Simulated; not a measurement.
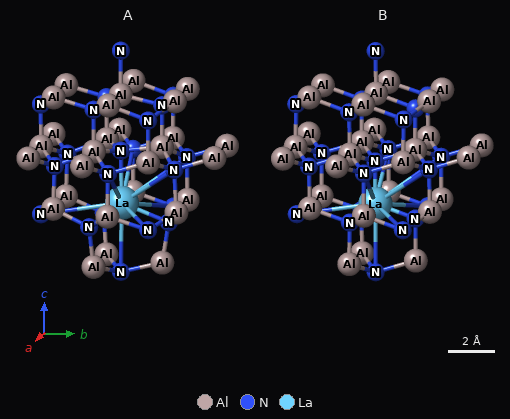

Two geometries of a defect cell of composition Al47N48La (cell charge −1), drawn at one scale. One is the start of a relaxation, the other its converged end. The picture is a ball-and-stick view of the atoms within 5.0 Å of the atom that moves most (axes of the cell of the calculation (origin shifted)), seen slightly off an axis.

Method: DFT, PBEsol, PAW, plane waves. (plane-wave cutoff 420 eV; k-point mesh 1 × 1 × 1; mesh shifted by (0.25, 0.25, 0.25); collinear spin; atoms relaxed in a fixed cell; force threshold 0.03 eV/Å; at most 80 steps)

**Which geometry has the lower energy?**

Structure A is the relaxed one. Over 7 geometry steps the energy falls by 8.707 eV per cell of the calculation. Largest force component: 11 eV/Å at the start, 0.018 eV/Å at the end. The atom that moves furthest is an N atom (0.48 Å along +c). Largest moves by element: N 0.48 Å, Al 0.16 Å, La 0.12 Å. The cell doesn't change. Some distances before and after: La–N 1.840 → 2.280 Å, La–N 1.914 → 2.344 Å, La–N 1.928 → 2.296 Å, La–N 1.915 → 2.267 Å. Bond angles that change, for instance: Al–N–La 111.3° → 97.7°, Al–N–La 112.9° → 99.4°, Al–N–La 109.7° → 96.6°.

Limits of the set-up: the cell is charged, on a uniform background, and energies carry no finite-size correction.

Time and hardware: the PBEsol relaxation behind this (96 atoms in its input) took 9.2 s (wall time) on one NVIDIA GB200 GPU, with 8 threads of Arm Neoverse V2. The command was `dft run in.yaml --threads 8 --pin off --max-ram 118750MiB --runs-dir r --events-out ev --progress --plain --backend cuda --devices 0, --max-vram 170GiB`. The host was shared with other jobs. The program was a development build.
